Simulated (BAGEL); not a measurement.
# CH4AlFO (SMILES C[O][AlH][F]) at HF/def2-SVP (density fitting with qzvpp-jkfit)

What is the vertical ionisation energy of CH4AlFO at HF/def2-SVP (density fitting with qzvpp-jkfit)? 

Program for the calculation: BAGEL 1.2.2.

1 further run of the same task is left out (set aside as unsound or not needed).

## 1. The structure to begin with

CH4AlFO: 8 atoms, total charge 0, spin state singlet. As SMILES, `C[O][AlH][F]`. The coordinates come from a PBE0-D4/def2-TZVP relaxation. This is one conformer, not always the lowest.

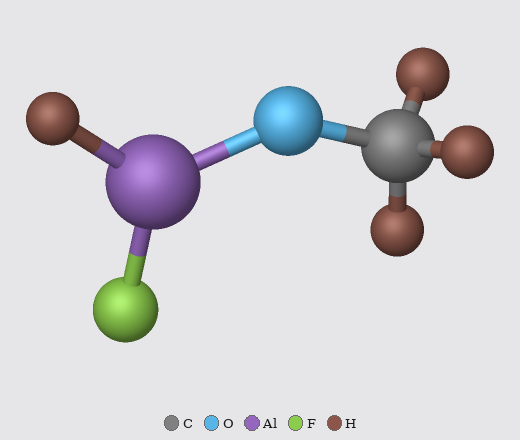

Viewed from a chosen angle; carbon grey, oxygen blue, aluminium purple, fluorine green, hydrogen brown.

## 2. A single-point energy at HF/def2-SVP (density fitting with qzvpp-jkfit)

The input, input.json:

```json
{ "bagel": [

{
  "title": "molecule",
  "basis": "svp",
  "df_basis": "qzvpp-jkfit",
  "angstrom": "true",
  "geometry": [
    { "atom": "C", "xyz": [       0.299200,       1.250100,      -0.037400 ] },
    { "atom": "O", "xyz": [       0.135200,       0.005600,       0.579400 ] },
    { "atom": "Al", "xyz": [      -0.314700,      -1.547000,       0.158600 ] },
    { "atom": "F", "xyz": [      -0.714900,      -1.892400,      -1.403300 ] },
    { "atom": "H", "xyz": [       1.331100,       1.593600,       0.084600 ] },
    { "atom": "H", "xyz": [       0.072400,       1.218300,      -1.108800 ] },
    { "atom": "H", "xyz": [      -0.359600,       1.988000,       0.430700 ] },
    { "atom": "H", "xyz": [      -0.356500,      -2.673300,       1.240500 ] }
  ]
},

{ "title": "hf" },

{ "title": "print", "file": "orbitals.molden", "orbitals": "true" }

]}
```

On the command line:

```bash
$ BAGEL_NUM_THREADS=1 BAGEL input.json > input.out
```

Output:

```text
* using 1 threads per process

  ===============================================================
  ===============================================================

  *** Geometry ***

  { "atom" : "C", "xyz" : [      0.565406,      2.362347,     -0.070676 ] },
  { "atom" : "O", "xyz" : [      0.255491,      0.010582,      1.094907 ] },
  { "atom" : "Al", "xyz" : [     -0.594697,     -2.923406,      0.299711 ] },
  { "atom" : "F", "xyz" : [     -1.350965,     -3.576118,     -2.651853 ] },
  { "atom" : "H", "xyz" : [      2.515414,      3.011468,      0.159871 ] },
  { "atom" : "H", "xyz" : [      0.136816,      2.302253,     -2.095328 ] },
  { "atom" : "H", "xyz" : [     -0.679546,      3.756776,      0.813905 ] },
  { "atom" : "H", "xyz" : [     -0.673687,     -5.051805,      2.344205 ] },

  Number of auxiliary basis functions:      429

  Since a DF basis is specified, we compute 2- and 3-index integrals:
    o Being stored without compression. Storage requirement is 0.022 GB

  Number of basis functions:       80
  Number of electrons      :       40

    * METHOD: MOLECULE                             0.12

  *** RHF ***

  === Nuclear Repulsion ===
   158.5974240965

      * DIIS with orbital gradients will be used.

  === RHF iteration (svp) ===
      0       -456.01964142          0.02235496           0.04
      1       -456.18296518          0.01533506           0.03
      2       -456.28423186          0.00132747           0.03
      3       -456.28542573          0.00039477           0.03
      4       -456.28549589          0.00009426           0.03
      5       -456.28550140          0.00002589           0.03
      6       -456.28550181          0.00000888           0.03
      7       -456.28550189          0.00000210           0.03
      8       -456.28550190          0.00000074           0.03
      9       -456.28550190          0.00000034           0.03
     10       -456.28550190          0.00000009           0.03
     11       -456.28550190          0.00000004           0.03
     12       -456.28550190          0.00000001           0.03
     13       -456.28550190          0.00000000           0.03
    * SCF iteration converged.

    * Permanent dipole moment:
           (   -0.129969,    -0.440450,    -0.138635) a.u.

    * METHOD: HF                                   0.58

    * METHOD: PRINT                                0.01

  ===============================================================
```

It took 0.86 s on 1 thread of Intel Xeon 6975P-C (Granite Rapids), shared host; peak memory 0.1 GiB.

## 3. The doublet cation

The input, hf.json:

```json
{ "bagel" : [

{
  "title" : "molecule",
  "basis" : "svp",
  "df_basis" : "qzvpp-jkfit",
  "angstrom" : true,
  "geometry" : [
    { "atom" : "C", "xyz" : [       0.299200,       1.250100,      -0.037400 ] },
    { "atom" : "O", "xyz" : [       0.135200,       0.005600,       0.579400 ] },
    { "atom" : "Al", "xyz" : [      -0.314700,      -1.547000,       0.158600 ] },
    { "atom" : "F", "xyz" : [      -0.714900,      -1.892400,      -1.403300 ] },
    { "atom" : "H", "xyz" : [       1.331100,       1.593600,       0.084600 ] },
    { "atom" : "H", "xyz" : [       0.072400,       1.218300,      -1.108800 ] },
    { "atom" : "H", "xyz" : [      -0.359600,       1.988000,       0.430700 ] },
    { "atom" : "H", "xyz" : [      -0.356500,      -2.673300,       1.240500 ] }
  ]
},

{ "title" : "uhf", "charge" : 1, "nopen" : 1 },

{ "title" : "print", "file" : "orbitals.molden", "orbitals" : true }

]}
```

On the command line:

```bash
$ BAGEL_NUM_THREADS=1 BAGEL hf.json > hf.out
```

Output:

```text
* using 1 threads per process

  ===============================================================
  ===============================================================

  *** Geometry ***

  { "atom" : "C", "xyz" : [      0.565406,      2.362347,     -0.070676 ] },
  { "atom" : "O", "xyz" : [      0.255491,      0.010582,      1.094907 ] },
  { "atom" : "Al", "xyz" : [     -0.594697,     -2.923406,      0.299711 ] },
  { "atom" : "F", "xyz" : [     -1.350965,     -3.576118,     -2.651853 ] },
  { "atom" : "H", "xyz" : [      2.515414,      3.011468,      0.159871 ] },
  { "atom" : "H", "xyz" : [      0.136816,      2.302253,     -2.095328 ] },
  { "atom" : "H", "xyz" : [     -0.679546,      3.756776,      0.813905 ] },
  { "atom" : "H", "xyz" : [     -0.673687,     -5.051805,      2.344205 ] },

  Number of auxiliary basis functions:      429

  Since a DF basis is specified, we compute 2- and 3-index integrals:
    o Being stored without compression. Storage requirement is 0.022 GB

  Number of basis functions:       80
  Number of electrons      :       40

    * METHOD: MOLECULE                             0.12

  *** Open-shell HF ***

  === Nuclear Repulsion ===
   158.5974240965

      * DIIS with orbital gradients will be used.

  === UHF iteration (svp) ===
      0       -455.59402528          0.04073500           0.07
      1       -455.74535062          0.03269476           0.07
      2       -455.81531945          0.02119286           0.07
      3       -455.87884922          0.00454900           0.07
      4       -455.89004873          0.00359712           0.07
      5       -455.90422098          0.00220688           0.07
      6       -455.91071268          0.00093193           0.07
      7       -455.91138957          0.00084014           0.07
      8       -455.91177378          0.00089146           0.07
      9       -455.91199927          0.00026684           0.07
     10       -455.91205596          0.00009896           0.06
     11       -455.91206596          0.00005256           0.07
     12       -455.91206909          0.00002310           0.07
     13       -455.91206976          0.00001038           0.07
     14       -455.91206992          0.00000590           0.07
     15       -455.91206999          0.00000485           0.07
     16       -455.91207002          0.00000477           0.07
     17       -455.91207005          0.00000480           0.07
     18       -455.91207003          0.00000478           0.07
     19       -455.91206993          0.00000461           0.07
     20       -455.91206982          0.00000440           0.07
     21       -455.91206969          0.00000413           0.07
     22       -455.91206928          0.00000286           0.07
     23       -455.91206910          0.00000179           0.07
     24       -455.91206903          0.00000118           0.07
     25       -455.91206904          0.00000072           0.07
     26       -455.91206904          0.00000053           0.07
     27       -455.91206904          0.00000043           0.07
     28       -455.91206904          0.00000027           0.07
     29       -455.91206904          0.00000022           0.07
     30       -455.91206904          0.00000021           0.07
     31       -455.91206904          0.00000020           0.07
     32       -455.91206904          0.00000016           0.07
     33       -455.91206904          0.00000012           0.07
     34       -455.91206904          0.00000008           0.07
     35       -455.91206904          0.00000006           0.07
     36       -455.91206904          0.00000004           0.07
     37       -455.91206904          0.00000002           0.07
     38       -455.91206904          0.00000001           0.07
     39       -455.91206904          0.00000001           0.07
    * SCF iteration converged.

    * S^2 (UHF) is 0.7607

    * Permanent dipole moment:
           (   -0.638505,    -1.881793,    -0.972782) a.u.

    * METHOD: UHF                                  2.85

    * METHOD: PRINT                                0.01

  ===============================================================
```

It took 3.3 s on 1 thread of Intel Xeon 6975P-C (Granite Rapids), shared host; peak memory 0.1 GiB.

## 4. Outcome

Level: HF/def2-SVP (density fitting with qzvpp-jkfit).

```
                                          quantity          value
                     singlet CH4AlFO: total energy  -456.28550 Eh
                    singlet CH4AlFO: dipole moment         1.22 D
                      singlet CH4AlFO: HOMO energy      -12.34 eV
                      singlet CH4AlFO: LUMO energy        2.51 eV
                    singlet CH4AlFO: HOMO–LUMO gap       14.84 eV
                      doublet cation: total energy  -455.91207 Eh
                              doublet cation: ⟨S²⟩          0.761
vertical ionisation energy (to the doublet cation)      10.162 eV
```

In words: The vertical ionisation energy comes to 10.16 eV (234 kcal/mol). The negative HOMO energy of the first species, 12.34 eV, lies 2.18 eV above that difference.
